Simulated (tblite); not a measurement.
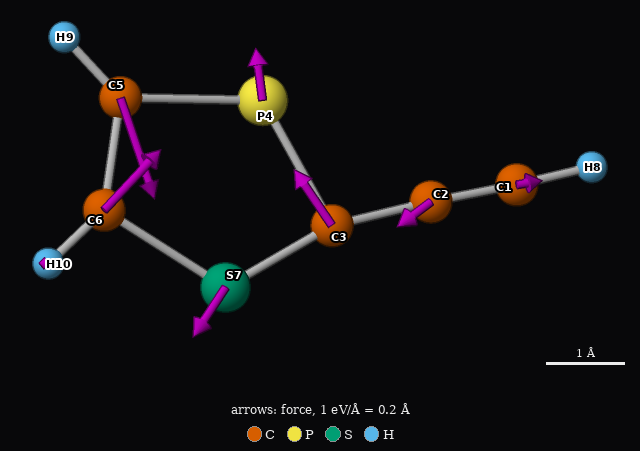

Starting geometry of C5H3PS with the computed forces as purple arrows. Style: ball-and-stick. Shown at a tilt.

Computed with GFN2-xTB geometry optimisation, gas phase (tblite 0.8.0). 

**Is this structure relaxed? If not, where do the atoms go?**

It isn't relaxed: the largest force vector, on C5, is 6.97 eV/Å. The final displacements follow the starting forces only in part (cosine between the two patterns 0.42). Over 31 geometry steps the energy falls by 3.992 eV. C3 moves most after the best rigid fit: 0.70 Å. Largest moves by element: C 0.70 Å, P 0.58 Å, H 0.57 Å, S 0.24 Å. Some distances before and after: P4–S7 2.518 → 2.966 Å, C6–S7 1.881 → 1.713 Å, P4–C5 1.923 → 1.765 Å, C5–C6 1.495 → 1.353 Å. Among the angles between lasting bonds that change: C2–C3–S7 164.4° → 118.2°, P4–C3–S7 90.9° → 117.6°, C3–P4–C5 118.7° → 92.7°.
